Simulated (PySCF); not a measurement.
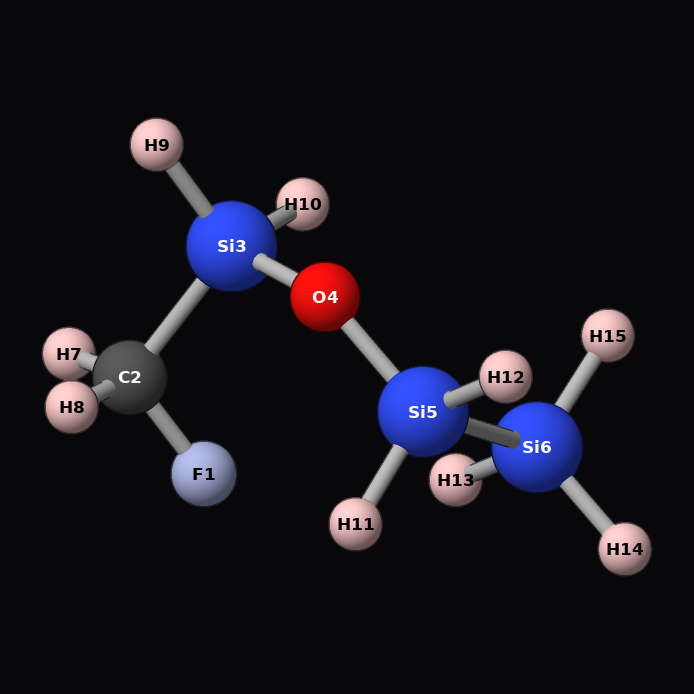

The geometry was computed by an optimisation with PBE0-D3(BJ)/def2-SVP. No frequency run is at hand to confirm it as a minimum. Level of theory: GIAO B3LYP/pcSseg-1 NMR shielding, non-relativistic, gas phase (PySCF 2.14.0). Principal shieldings σ11 ≤ σ22 ≤ σ33, span Ω = σ33 − σ11, skew κ = 3(σiso − σ22)/Ω.

Give the shielding tensors of the O atoms.

```csv
atom,σ11,σ22,σ33,σiso,Ω,κ
O4,249.3,348.9,375.3,324.5,126.0,−0.58
```

Shieldings and span in ppm.

Timing: the B3LYP/pcSseg-1 NMR shielding run behind this (15 atoms in its input) took 15 s of wall time on one thread (processor not recorded).
